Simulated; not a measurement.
## Run report: CH6OSSi2, nudged elastic band (part 1 of 2)

- system: CH6OSSi2
- method: RKS PBE-D4/def2-SVP

It belongs to a series of runs on one base structure; here: band between the two ends.

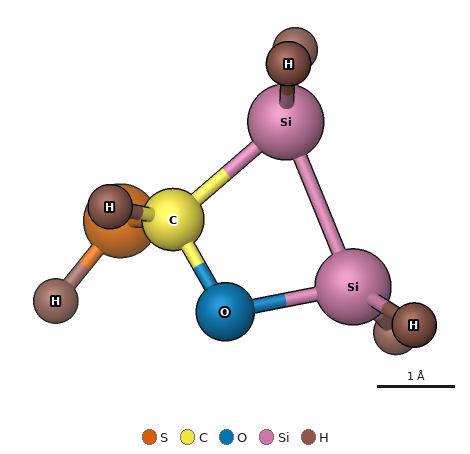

**Figure 1.** The structure as given in the input (ball-and-stick view, seen at a tilt).

Input file:
```yaml
crystal:
  periodic: [false, false, false]
  atoms:
    - { symbol: S, position_ang: [-0.719706, 2.146984, -0.149272] }
    - { symbol: C, position_ang: [0.481394, 0.819173, 0.254385] }
    - { symbol: O, position_ang: [0.054152, -0.051713, 1.317814] }
    - { symbol: Si, position_ang: [-0.613024, -1.440728, 0.538975] }
    - { symbol: Si, position_ang: [0.526922, -0.443596, -1.244655] }
    - { symbol: H, position_ang: [-0.689609, 2.753694, 1.074225] }
    - { symbol: H, position_ang: [1.448809, 1.279621, 0.543101] }
    - { symbol: H, position_ang: [-0.114035, -2.693098, 1.204438] }
    - { symbol: H, position_ang: [-2.118053, -1.476453, 0.518442] }
    - { symbol: H, position_ang: [1.919188, -0.952364, -1.504787] }
    - { symbol: H, position_ang: [-0.110637, 0.00148, -2.532266] }
basis:
  gaussian: { orbitals: def2-SVP }
hamiltonian:
  xc: pbe
  dispersion: d4
neb:
  order_check: false
  images: 9
  f_tol: 0.05
  max_iterations: 60
  final_atoms:
    - { symbol: S, position_ang: [-0.59557304, 2.57525028, -0.58791694] }
    - { symbol: C, position_ang: [0.37924084, 1.30658343, -0.19976416] }
    - { symbol: O, position_ang: [0.3943652, -0.63187024, 1.91012105] }
    - { symbol: Si, position_ang: [-0.36434642, -1.47074203, 0.66835176] }
    - { symbol: Si, position_ang: [0.39942982, -0.24312637, -1.23078085] }
    - { symbol: H, position_ang: [-0.4661049, 3.42052351, 0.51601753] }
    - { symbol: H, position_ang: [0.65763765, 0.25546151, 1.53654814] }
    - { symbol: H, position_ang: [0.05454362, -2.91563208, 0.66644136] }
    - { symbol: H, position_ang: [-1.87197058, -1.41677566, 0.72497088] }
    - { symbol: H, position_ang: [1.84810846, -0.58593194, -1.45467295] }
    - { symbol: H, position_ang: [-0.36992964, -0.35074041, -2.52891581] }
  initial_path:
    images:
      - { positions_ang: [[-0.719706, 2.146984, -0.149272], [0.481394, 0.819173, 0.254385], [0.054152, -0.051713, 1.317814], [-0.613024, -1.440728, 0.538975], [0.526922, -0.443596, -1.244655], [-0.689609, 2.753694, 1.074225], [1.448809, 1.279621, 0.543101], [-0.114035, -2.693098, 1.204438], [-2.118053, -1.476453, 0.518442], [1.919188, -0.952364, -1.504787], [-0.110637, 0.00148, -2.532266]] }
      - { positions_ang: [[-0.71159033, 2.15382525, -0.15973222], [0.48182876, 0.82842547, 0.21669956], [0.06527535, -0.03525718, 1.29624867], [-0.57772132, -1.41341234, 0.52430992], [0.52422878, -0.45462245, -1.25503996], [-0.68444004, 2.7565305, 1.06293099], [1.36873744, 1.20089256, 0.67512588], [-0.07392157, -2.66282786, 1.17443493], [-2.09189527, -1.42763228, 0.52344051], [1.9125167, -0.96309834, -1.51473062], [-0.14761749, -0.03982333, -2.52328766]] }
      - { positions_ang: [[-0.70347467, 2.1606665, -0.17019245], [0.48226352, 0.83767794, 0.17901412], [0.0763987, -0.01880136, 1.27468333], [-0.54241864, -1.38609669, 0.50964484], [0.52153556, -0.46564889, -1.26542492], [-0.67927108, 2.75936699, 1.05163699], [1.28866588, 1.12216413, 0.80715076], [-0.03380814, -2.63255773, 1.14443186], [-2.06573753, -1.37881155, 0.52843903], [1.90584539, -0.97383268, -1.52467423], [-0.18459798, -0.08112666, -2.51430933]] }
      - { positions_ang: [[-0.695359, 2.16750775, -0.18065267], [0.48269828, 0.84693041, 0.14132869], [0.08752205, -0.00234555, 1.253118], [-0.50711596, -1.35878103, 0.49497976], [0.51884233, -0.47667534, -1.27580989], [-0.67410212, 2.76220349, 1.04034298], [1.20859431, 1.04343569, 0.93917564], [0.00630529, -2.60228759, 1.1144288], [-2.0395798, -1.32999083, 0.53343754], [1.89917409, -0.98456702, -1.53461785], [-0.22157848, -0.12242999, -2.50533099]] }
      - { positions_ang: [[-0.68724333, 2.174349, -0.1911129], [0.48313304, 0.85618289, 0.10364325], [0.0986454, 0.01411027, 1.23155267], [-0.47181328, -1.33146538, 0.48031468], [0.51614911, -0.48770179, -1.28619485], [-0.66893317, 2.76503999, 1.02904898], [1.12852275, 0.96470725, 1.07120052], [0.04641873, -2.57201745, 1.08442573], [-2.01342207, -1.2811701, 0.53843605], [1.89250278, -0.99530136, -1.54456147], [-0.25855897, -0.16373332, -2.49635266]] }
      - { positions_ang: [[-0.67912767, 2.18119025, -0.20157312], [0.4835678, 0.86543536, 0.06595781], [0.10976875, 0.03056609, 1.20998734], [-0.4365106, -1.30414972, 0.4656496], [0.51345589, -0.49872824, -1.29657981], [-0.66376421, 2.76787649, 1.01775497], [1.04845119, 0.88597881, 1.2032254], [0.08653216, -2.54174732, 1.05442266], [-1.98726434, -1.23234938, 0.54343457], [1.88583148, -1.0060357, -1.55450508], [-0.29553946, -0.20503664, -2.48737432]] }
      - { positions_ang: [[-0.66241674, 2.26000226, -0.27884189], [0.46270241, 0.95366497, 0.01281341], [0.16668804, -0.10192118, 1.35001408], [-0.42207776, -1.33746819, 0.50619003], [0.49065068, -0.44760786, -1.28342002], [-0.62423235, 2.89840589, 0.91740748], [0.97028848, 0.75987535, 1.26988995], [0.08013445, -2.61652427, 0.9768264], [-1.96420558, -1.26923464, 0.57974183], [1.87828687, -0.92201494, -1.53453866], [-0.31041749, -0.2341774, -2.49568262]] }
      - { positions_ang: [[-0.64570582, 2.33881426, -0.35611065], [0.44183702, 1.04189459, -0.04033098], [0.22360733, -0.23440844, 1.49004082], [-0.40764493, -1.37078665, 0.54673046], [0.46784546, -0.39648749, -1.27026023], [-0.58470048, 3.0289353, 0.81705999], [0.89212577, 0.63377189, 1.3365545], [0.07373674, -2.69130122, 0.89923014], [-1.94114683, -1.30611989, 0.61604909], [1.87074227, -0.83799419, -1.51457223], [-0.32529553, -0.26331815, -2.50399092]] }
      - { positions_ang: [[-0.62899489, 2.41762627, -0.43337941], [0.42097162, 1.1301242, -0.09347537], [0.28052662, -0.36689571, 1.63006756], [-0.39321209, -1.40410511, 0.58727089], [0.44504025, -0.34536712, -1.25710043], [-0.54516862, 3.1594647, 0.7167125], [0.81396307, 0.50766843, 1.40321904], [0.06733904, -2.76607817, 0.82163388], [-1.91808808, -1.34300515, 0.65235635], [1.86319766, -0.75397344, -1.4946058], [-0.34017357, -0.29245891, -2.51229922]] }
      - { positions_ang: [[-0.61228397, 2.49643827, -0.51064818], [0.40010623, 1.21835382, -0.14661977], [0.33744591, -0.49938298, 1.7700943], [-0.37877926, -1.43742357, 0.62781133], [0.42223503, -0.29424675, -1.24394064], [-0.50563676, 3.28999411, 0.61636502], [0.73580036, 0.38156497, 1.46988359], [0.06094133, -2.84085513, 0.74403762], [-1.89502933, -1.37989041, 0.68866362], [1.85565306, -0.66995269, -1.47463938], [-0.3550516, -0.32159966, -2.52060752]] }
      - { positions_ang: [[-0.59557304, 2.57525028, -0.58791694], [0.37924084, 1.30658343, -0.19976416], [0.3943652, -0.63187024, 1.91012105], [-0.36434642, -1.47074203, 0.66835176], [0.39942982, -0.24312637, -1.23078085], [-0.4661049, 3.42052351, 0.51601753], [0.65763765, 0.25546151, 1.53654814], [0.05454362, -2.91563208, 0.66644136], [-1.87197058, -1.41677566, 0.72497088], [1.84810846, -0.58593194, -1.45467295], [-0.36992964, -0.35074041, -2.52891581]] }
```

Run as:
```bash
dft run input.yaml --threads 2 --pin off --max-ram 3072MiB --backend cpu --events-out ev --progress --plain --runs-dir out
```

Log:
```
Engine: dft, aarch64-unknown-linux-gnu
Functional definition: PBE
  parameter kappa = 0.804
  parameter beta = 0.06672455060314922
  exchange = pbe_x(kappa = kappa, mu = beta*pi^2/3)
  correlation = pbe_c(beta = beta)
1246 factors; their error is unknown
mean field evaluation 1: about -29738.9575 eV, gradient 5.2e1 eV
mean field evaluation 2: about -29686.9530 eV, gradient 1.6e2 eV
mean field evaluation 4: about -29744.2854 eV, gradient 1.8e1 eV
mean field evaluation 8: about -29744.9206 eV, gradient 2.2e-1 eV
mean field evaluation 16: about -29744.8229 eV, gradient 1.3e-4 eV
mean field -29744.82288187 eV, -1093.1020791437 hartree, gradient 3.3e-5 eV, S^2 0.000000; 0 other end points of the search recorded, 0 dependent functions left out
the calculation of the forces begins
reference -29744.82291925 eV, -1093.1020805172 hartree; 32, 32 occupied and 80, 80 virtual orbitals, 1246 factors
1246 factors; their error is unknown
mean field evaluation 32: about -29743.2895 eV, gradient 4.3e-3 eV
mean field -29743.28945609 eV, -1093.0457267858 hartree, gradient 4.8e-5 eV, S^2 0.000000; 0 other end points of the search recorded, 0 dependent functions left out
[... from here on the field's lines of each further geometry are left out, up to the last ...]
NEB iter   1: max|band force component| = 4.014e0 eV/Å  barrier→ = 3.6263 eV  barrier← = 2.0747 eV  Δτ_max = 0.2000 Å  (307 SCF iters)
NEB iter   2: max|band force component| = 2.549e0 eV/Å  barrier→ = 2.6893 eV  barrier← = 1.1377 eV  Δτ_max = 0.1991 Å  (294 SCF iters)
NEB iter   3: max|band force component| = 2.328e0 eV/Å  barrier→ = 2.2296 eV  barrier← = 0.6781 eV  Δτ_max = 0.1994 Å  (301 SCF iters)
NEB iter   4: max|band force component| = 1.466e0 eV/Å  barrier→ = 2.0110 eV  barrier← = 0.4594 eV  Δτ_max = 0.1994 Å  (266 SCF iters)
NEB iter   5: max|band force component| = 8.145e-1 eV/Å  barrier→ = 1.8663 eV  barrier← = 0.3148 eV  Δτ_max = 0.1458 Å  (287 SCF iters)
NEB iter   6: max|band force component| = 4.532e-1 eV/Å  barrier→ = 1.8632 eV  barrier← = 0.3117 eV  CI = image 6  Δτ_max = 0.1762 Å  (267 SCF iters)
NEB iter   7: max|band force component| = 7.405e-1 eV/Å  barrier→ = 1.8927 eV  barrier← = 0.3412 eV  CI = image 6  Δτ_max = 0.0863 Å  (286 SCF iters)
NEB iter   8: max|band force component| = 4.599e-1 eV/Å  barrier→ = 1.8732 eV  barrier← = 0.3216 eV  CI = image 6  Δτ_max = 0.0412 Å  (273 SCF iters)
NEB iter   9: max|band force component| = 1.641e-1 eV/Å  barrier→ = 1.8691 eV  barrier← = 0.3175 eV  CI = image 6  Δτ_max = 0.0239 Å  (266 SCF iters)
NEB iter  10: max|band force component| = 8.237e-2 eV/Å  barrier→ = 1.8668 eV  barrier← = 0.3152 eV  CI = image 6  Δτ_max = 0.0432 Å  (261 SCF iters)
NEB iter  11: max|band force component| = 9.393e-2 eV/Å  barrier→ = 1.8649 eV  barrier← = 0.3133 eV  CI = image 6  Δτ_max = 0.0216 Å  (262 SCF iters)
NEB iter  12: max|band force component| = 6.570e-2 eV/Å  barrier→ = 1.8637 eV  barrier← = 0.3122 eV  CI = image 6  Δτ_max = 0.0216 Å  (265 SCF iters)
NEB iter  13: max|band force component| = 4.548e-2 eV/Å  barrier→ = 1.8629 eV  barrier← = 0.3114 eV  CI = image 6  Δτ_max = 0.0432 Å  (271 SCF iters)
NEB iter  14: max|band force component| = 1.028e-1 eV/Å  barrier→ = 1.8613 eV  barrier← = 0.3097 eV  CI = image 6  Δτ_max = 0.0868 Å  (32 SCF iters)
NEB iter  15: max|band force component| = 9.924e-2 eV/Å  barrier→ = 1.8592 eV  barrier← = 0.3076 eV  CI = image 6  Δτ_max = 0.0862 Å  (274 SCF iters)
NEB iter  16: max|band force component| = 1.390e-1 eV/Å  barrier→ = 1.8574 eV  barrier← = 0.3058 eV  CI = image 6  Δτ_max = 0.0432 Å  (277 SCF iters)
NEB iter  17: max|band force component| = 1.048e-1 eV/Å  barrier→ = 1.8560 eV  barrier← = 0.3045 eV  CI = image 6  Δτ_max = 0.0431 Å  (270 SCF iters)
NEB iter  18: max|band force component| = 1.279e-1 eV/Å  barrier→ = 1.8545 eV  barrier← = 0.3029 eV  CI = image 6  Δτ_max = 0.0216 Å  (278 SCF iters)
NEB iter  19: max|band force component| = 8.636e-2 eV/Å  barrier→ = 1.8536 eV  barrier← = 0.3020 eV  CI = image 6  Δτ_max = 0.0216 Å  (274 SCF iters)
NEB iter  20: max|band force component| = 7.686e-2 eV/Å  barrier→ = 1.8527 eV  barrier← = 0.3012 eV  CI = image 6  Δτ_max = 0.0216 Å  (275 SCF iters)
NEB iter  21: max|band force component| = 8.029e-2 eV/Å  barrier→ = 1.8522 eV  barrier← = 0.3007 eV  CI = image 6  Δτ_max = 0.0216 Å  (266 SCF iters)
NEB iter  22: max|band force component| = 6.486e-2 eV/Å  barrier→ = 1.8521 eV  barrier← = 0.3006 eV  CI = image 6  Δτ_max = 0.0430 Å  (267 SCF iters)
NEB iter  23: max|band force component| = 5.842e-2 eV/Å  barrier→ = 1.8522 eV  barrier← = 0.3006 eV  CI = image 6  Δτ_max = 0.0431 Å  (276 SCF iters)
NEB iter  24: max|band force component| = 6.270e-2 eV/Å  barrier→ = 1.8522 eV  barrier← = 0.3006 eV  CI = image 6  Δτ_max = 0.0216 Å  (266 SCF iters)
NEB iter  25: max|band force component| = 6.796e-2 eV/Å  barrier→ = 1.8521 eV  barrier← = 0.3006 eV  CI = image 6  Δτ_max = 0.0108 Å  (257 SCF iters)
NEB iter  26: max|band force component| = 7.025e-2 eV/Å  barrier→ = 1.8521 eV  barrier← = 0.3006 eV  CI = image 6  Δτ_max = 0.0054 Å  (260 SCF iters)
NEB iter  27: max|band force component| = 5.555e-2 eV/Å  barrier→ = 1.8521 eV  barrier← = 0.3006 eV  CI = image 6  Δτ_max = 0.0108 Å  (248 SCF iters)
NEB iter  28: max|band force component| = 6.337e-2 eV/Å  barrier→ = 1.8521 eV  barrier← = 0.3006 eV  CI = image 6  Δτ_max = 0.0216 Å  (257 SCF iters)
NEB iter  29: max|band force component| = 9.847e-2 eV/Å  barrier→ = 1.8521 eV  barrier← = 0.3006 eV  CI = image 6  Δτ_max = 0.0215 Å  (247 SCF iters)
NEB iter  30: max|band force component| = 1.262e-1 eV/Å  barrier→ = 1.8521 eV  barrier← = 0.3006 eV  CI = image 6  Δτ_max = 0.0433 Å  (241 SCF iters)
NEB iter  31: max|band force component| = 1.320e-1 eV/Å  barrier→ = 1.8521 eV  barrier← = 0.3006 eV  CI = image 6  Δτ_max = 0.0431 Å  (245 SCF iters)
NEB iter  32: max|band force component| = 1.323e-1 eV/Å  barrier→ = 1.8521 eV  barrier← = 0.3006 eV  CI = image 6  Δτ_max = 0.0439 Å  (249 SCF iters)
NEB iter  33: max|band force component| = 1.214e-1 eV/Å  barrier→ = 1.8521 eV  barrier← = 0.3006 eV  CI = image 6  Δτ_max = 0.0430 Å  (246 SCF iters)
NEB iter  34: max|band force component| = 1.352e-1 eV/Å  barrier→ = 1.8521 eV  barrier← = 0.3006 eV  CI = image 6  Δτ_max = 0.0215 Å  (248 SCF iters)
NEB iter  35: max|band force component| = 1.545e-1 eV/Å  barrier→ = 1.8521 eV  barrier← = 0.3006 eV  CI = image 6  Δτ_max = 0.0216 Å  (243 SCF iters)
NEB iter  36: max|band force component| = 1.941e-1 eV/Å  barrier→ = 1.8521 eV  barrier← = 0.3006 eV  CI = image 6  Δτ_max = 0.0216 Å  (241 SCF iters)
NEB iter  37: max|band force component| = 2.345e-1 eV/Å  barrier→ = 1.8521 eV  barrier← = 0.3006 eV  CI = image 6  Δτ_max = 0.0433 Å  (237 SCF iters)
NEB iter  38: max|band force component| = 3.139e-1 eV/Å  barrier→ = 1.8521 eV  barrier← = 0.3006 eV  CI = image 6  Δτ_max = 0.0858 Å  (240 SCF iters)
NEB iter  39: max|band force component| = 2.225e-1 eV/Å  barrier→ = 1.8521 eV  barrier← = 0.3006 eV  CI = image 6  Δτ_max = 0.0853 Å  (247 SCF iters)
NEB iter  40: max|band force component| = 1.943e-1 eV/Å  barrier→ = 1.8521 eV  barrier← = 0.3006 eV  CI = image 6  Δτ_max = 0.0894 Å  (249 SCF iters)
NEB iter  41: max|band force component| = 1.714e-1 eV/Å  barrier→ = 1.8521 eV  barrier← = 0.3006 eV  CI = image 6  Δτ_max = 0.0893 Å  (244 SCF iters)
NEB iter  42: max|band force component| = 4.229e-1 eV/Å  barrier→ = 1.8521 eV  barrier← = 0.3006 eV  CI = image 6  Δτ_max = 0.0434 Å  (243 SCF iters)
NEB iter  43: max|band force component| = 3.281e-1 eV/Å  barrier→ = 1.8521 eV  barrier← = 0.3006 eV  CI = image 6  Δτ_max = 0.0435 Å  (240 SCF iters)
NEB iter  44: max|band force component| = 1.762e-1 eV/Å  barrier→ = 1.8521 eV  barrier← = 0.3006 eV  CI = image 6  Δτ_max = 0.0433 Å  (242 SCF iters)
NEB iter  45: max|band force component| = 1.064e-1 eV/Å  barrier→ = 1.8521 eV  barrier← = 0.3006 eV  CI = image 6  Δτ_max = 0.0432 Å  (243 SCF iters)
NEB iter  46: max|band force component| = 9.644e-2 eV/Å  barrier→ = 1.8521 eV  barrier← = 0.3006 eV  CI = image 6  Δτ_max = 0.0432 Å  (242 SCF iters)
NEB iter  47: max|band force component| = 7.499e-2 eV/Å  barrier→ = 1.8521 eV  barrier← = 0.3006 eV  CI = image 6  Δτ_max = 0.0432 Å  (239 SCF iters)
NEB iter  48: max|band force component| = 1.059e-1 eV/Å  barrier→ = 1.8521 eV  barrier← = 0.3006 eV  CI = image 6  Δτ_max = 0.0216 Å  (238 SCF iters)
NEB iter  49: max|band force component| = 3.110e-1 eV/Å  barrier→ = 1.8521 eV  barrier← = 0.3006 eV  CI = image 6  Δτ_max = 0.0108 Å  (231 SCF iters)
```

Run time: the PBE-D4/def2-SVP path search behind this (11 atoms in its input) took 19 min (wall time) on 2 threads of Arm Neoverse V1, with a peak memory of 0.16 GiB. The host was shared, and the program was a development build.
